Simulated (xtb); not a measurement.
# BSi2NH5Cl (SMILES BN1[SiH2][SiH]1Cl): a chain of runs, part 2 of 2

xtb 6.7.1.

**3. The harmonic vibrations at GFN1-xTB (GBSA h2o) (run 2)**

Contents of mol.coord:

```
$coord
     -1.507340043308      2.320980523527      1.885398651800  b
     -0.255679944662      0.406820240109      0.452853968505  n
      0.484563572877     -2.932250233059      0.442006940550  si
      1.601731863233     -0.047885659998     -2.484781984009  si
     -0.150819042006      0.763789505051     -5.760792296399  cl
     -1.625655795971      4.431407762247      1.106566926797  h
     -2.446855180688      1.829840703736      3.873277151339  h
     -1.731952890481     -4.560702823694      0.299181440051  h
      1.924799441499     -3.814487771602      2.614814038645  h
      3.864225363202      1.505922748714     -2.422874556166  h
$end
```

On the command line:

```console
xtb mol.coord --gfn 1 --gbsa h2o --hess -P 1 > xtb.out
```

Standard output, shortened:

```text
* xtb version 6.7.1
[...]
      * Solvation model:               GBSA
        Solvent                        h2o
[...]
        Solvent mass                       1.8000E+01 g/mol
[...]
          :  # basis functions                  48          :
[...]
          :  # electrons                        28          :
[...]
          :  Hamiltonian                  GFN1-xTB          :
[...]
          :  net charge                          0          :
          :  unpaired electrons                  0          :
[...]
   *** convergence criteria satisfied after 11 iterations ***
[...]
         ::                     SUMMARY                     ::
         :::::::::::::::::::::::::::::::::::::::::::::::::::::
         :: total energy             -15.312311401808 Eh    ::
         :: total w/o Gsasa/hb       -15.316219017312 Eh    ::
         :: gradient norm              0.000104261065 Eh/a0 ::
         :: HOMO-LUMO gap              3.756069223123 eV    ::
         ::.................................................::
         :: SCC energy               -15.424413640582 Eh    ::
         :: -> electrostatic           0.022298909631 Eh    ::
         :: -> Gsolv                   0.002332390098 Eh    ::
         ::    -> Gelec               -0.001575225406 Eh    ::
         ::    -> Gsasa                0.001871083714 Eh    ::
         ::    -> Ghb                 -0.000038938850 Eh    ::
         ::    -> Gshift               0.002075470640 Eh    ::
         :: repulsion energy           0.116375197316 Eh    ::
         :: dispersion energy         -0.004272958542 Eh    ::
         :: halogen bond corr.         0.000000000000 Eh    ::
[...]
        14        2.0000           -0.3860664             -10.5054 (HOMO)
        15                         -0.2480327              -6.7493 (LUMO)
[...]
          | TOTAL ENERGY              -15.312311397923 Eh   |
          | TOTAL ENTHALPY            -15.252462832955 Eh   |
          | TOTAL FREE ENERGY         -15.293778198563 Eh   |
          | GRADIENT NORM               0.000104292983 Eh/α |
[...]
```

Standard error:

```text
normal termination of xtb
```

It also wrote vibspectrum:

```text
$vibrational spectrum
#  mode     symmetry     wave number   IR intensity    selection rules
#                         cm**(-1)      (km*mol⁻¹)        IR
     1                      -0.00         0.00000          -
     2                      -0.00         0.00000          -
     3                       0.00         0.00000          -
     4                       0.00         0.00000          -
     5                       0.00         0.00000          -
     6                       0.00         0.00000          -
     7        a             94.40         3.33825         YES
     8        a            124.37         6.69542         YES
     9        a            190.48         1.60647         YES
    10        a            209.31         0.82064         YES
    11        a            245.61        18.90650         YES
    12        a            359.44        42.46519         YES
    13        a            394.95         9.43617         YES
    14        a            452.82        39.00977         YES
    15        a            498.31        68.74807         YES
    16        a            537.55       120.79481         YES
    17        a            583.35       532.65892         YES
    18        a            664.12       662.41188         YES
    19        a            685.34       112.79707         YES
    20        a            732.91       235.63847         YES
    21        a            883.75       378.78180         YES
    22        a            884.15       157.39111         YES
    23        a            961.55       117.46593         YES
    24        a           1187.70       280.71972         YES
    25        a           1268.15       600.10166         YES
    26        a           2136.97       617.03276         YES
    27        a           2151.43       499.39200         YES
    28        a           2164.14       150.85887         YES
    29        a           2477.55       334.09744         YES
    30        a           2483.84       291.48280         YES
$end
```

Run time: 0.55 s. Hardware: 1 thread of Intel Xeon 6975P-C (Granite Rapids), shared host.

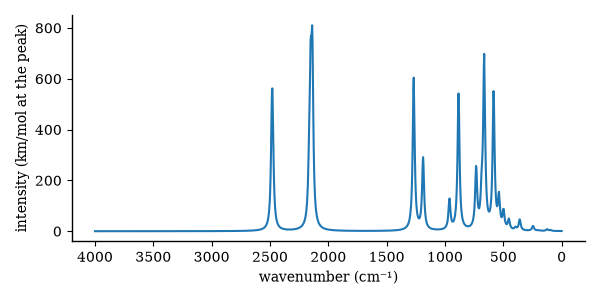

Harmonic infrared spectrum, unscaled, lines broadened by 10 cm⁻¹.

**4. What came out**

This closing draws on all 2 parts.

```
                                    quantity          value
    run 1, GFN1-xTB: total energy at the end   -15.31231 Eh
              run 1, GFN1-xTB: dipole moment         2.89 D
                run 1, GFN1-xTB: HOMO energy      -10.51 eV
                run 1, GFN1-xTB: LUMO energy       -6.75 eV
              run 1, GFN1-xTB: HOMO–LUMO gap        3.76 eV
          run 1, GFN1-xTB: dispersion energy  -11.22 kJ/mol
 run 1, GFN1-xTB: solvent term in the energy     6.1 kJ/mol
 run 2, GFN1-xTB: lowest harmonic wavenumber        94 cm⁻¹
run 2, GFN1-xTB: highest harmonic wavenumber      2484 cm⁻¹
          run 2, GFN1-xTB: zero-point energy   133.8 kJ/mol
```

In words: The optimisation (run 1, GFN1-xTB) took 32 steps and changed the energy by -1.915 eV. Mulliken charges (run 1, GFN1-xTB) run from -0.40 on N2 to +0.32 on Si4. All 24 modes (run 2, GFN1-xTB) are real, so the shape is a minimum at this level. Mulliken charges (run 2, GFN1-xTB) run from -0.40 on N2 to +0.32 on Si4.
